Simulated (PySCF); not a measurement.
```xyz
16

C     2.5635   -0.3240   -0.1155
O     1.1904   -0.5815   -0.1693
Si    0.0089    0.1386    0.6813
Si   -0.3038    2.3490    0.1515
Cl    0.3726   -0.2459    2.6428
O    -1.3196   -0.6678    0.2629
Si   -2.3494   -1.9089    0.0589
H     2.9368   -0.4270    0.9061
H     3.0638   -1.0469   -0.7594
H     2.7784    0.6878   -0.4691
H    -0.5402    2.5401   -1.2853
H    -1.4284    2.9641    0.8618
H     0.8892    3.1483    0.4723
H    -3.5895   -1.4182    0.6561
H    -1.8405   -3.0932    0.7460
H    -2.4398   -2.1056   -1.3849
```

Geometry: GFN2-xTB.

All numbers below come from PBE0/pcSseg-1, SCF density, gas phase, non-relativistic in PySCF.

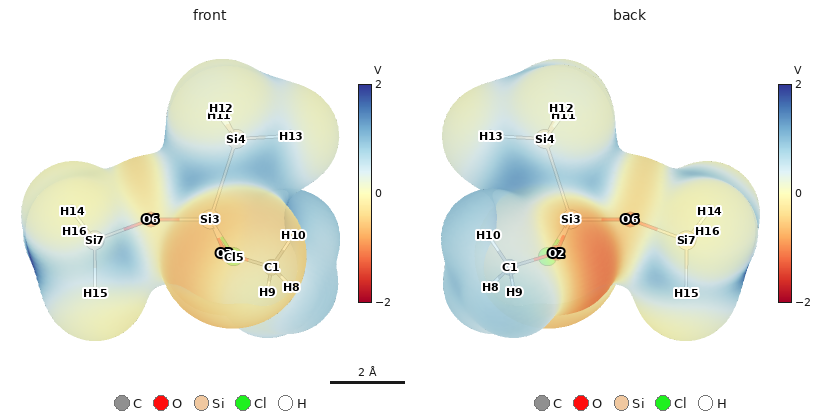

CH₉ClO₂Si₃. The electrostatic potential painted on the density surface at 0.002 e/bohr³, seen from the front and from behind; the colour scale runs from red (negative) to blue (positive).

Q: Which sites attract a positive test charge, and which a negative one?

A: A positive charge is drawn to the negative regions and a negative charge to the positive ones. The most negative region (about −1.1 V) lies over O2, the most positive (about +1.8 V) over Si7. O2 is a likely acceptor of a hydrogen bond.

Q: How polar is the molecule by this calculation?

A: Its dipole moment is 1.18 D.

Run time: the PBE0/pcSseg-1 NMR shielding run behind this (16 atoms in its input) took 58 s (wall time) on one thread of Intel Xeon Platinum 8259CL, with a peak memory of 0.91 GiB. The host was shared with other jobs.
